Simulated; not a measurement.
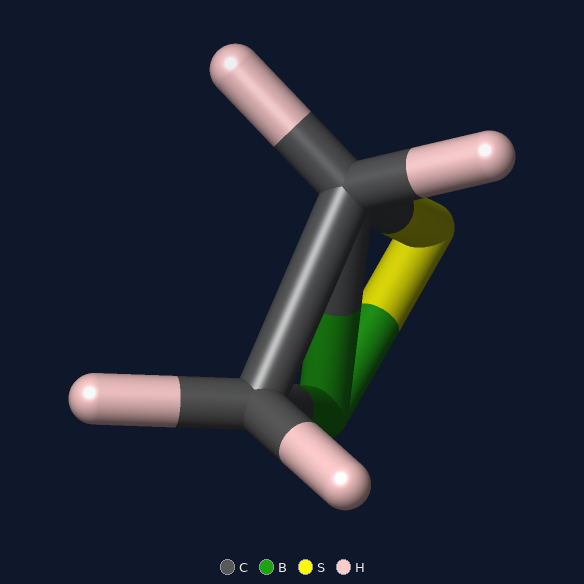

Charge +1, singlet. Computed geometry: PBE0-D4/def2-TZVP optimisation. No frequency run is at hand to confirm it as a minimum. Method: RHF-CCSD(T), frozen core/def2-TZVPP.

> Give the T1 diagnostic at this level.

0.015.

The CCSD(T)/def2-TZVPP run behind this (8 atoms in its input) took 41 s of wall time on 2 threads of Arm Neoverse V2. The host was shared, so the time is rough. The program was a development build.
